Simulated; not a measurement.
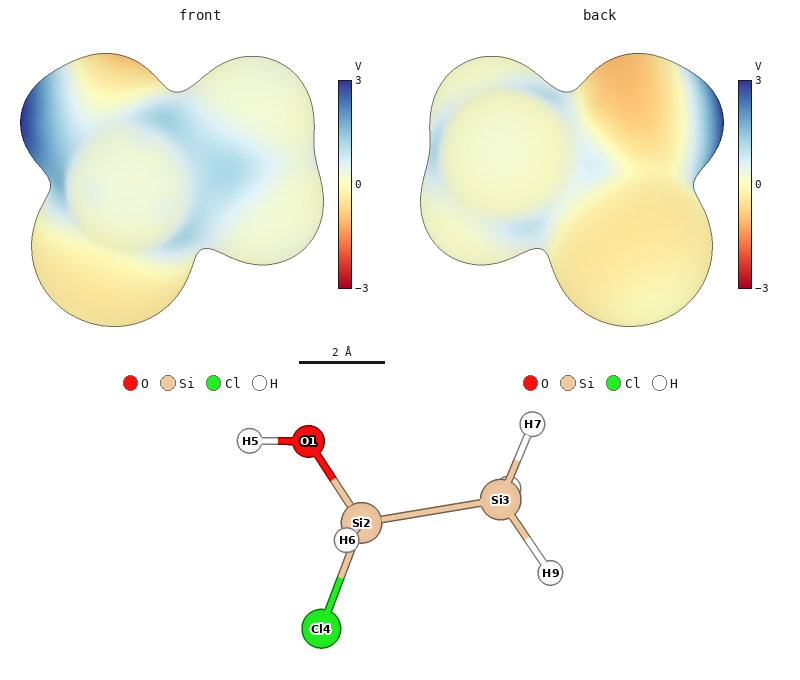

ClH5OSi2 (SMILES O[SiH]([SiH3])Cl). The molecular electrostatic potential painted on the density surface at 0.002 e/bohr³, seen from the front and from behind; red is negative and blue positive. The bare structure is drawn below in the same view.

Geometry: PBE0-D4/def2-TZVP.

These are results of RKS PBE0-D4/def2-TZVPP, not measurements.

```csv
atom,x (Å),y (Å),z (Å)
O,0.5169,0.9421,-1.6064
Si,-0.2656,0.7998,-0.1732
Si,0.3519,-1.2502,0.7593
Cl,-2.3134,0.8058,-0.4590
H,0.3740,1.7350,-2.1268
H,-0.0029,1.9758,0.6971
H,1.8199,-1.2918,0.9925
H,-0.0397,-2.3504,-0.1587
H,-0.3527,-1.4123,2.0582
```

Which sites attract a positive test charge, and which a negative one?

A positive charge is drawn to the negative regions and a negative charge to the positive ones. The most negative region (about −1.0 V, or −23 kcal/mol for a unit charge) lies over O1, the most positive (about +2.8 V, or +65 kcal/mol for a unit charge) over H5. O1 is a likely acceptor of a hydrogen bond.

A run of the PBE0-D4/def2-TZVPP single point behind this (9 atoms in its input) took 6 s of wall time on 2 threads (processor not recorded). The program was a development build.
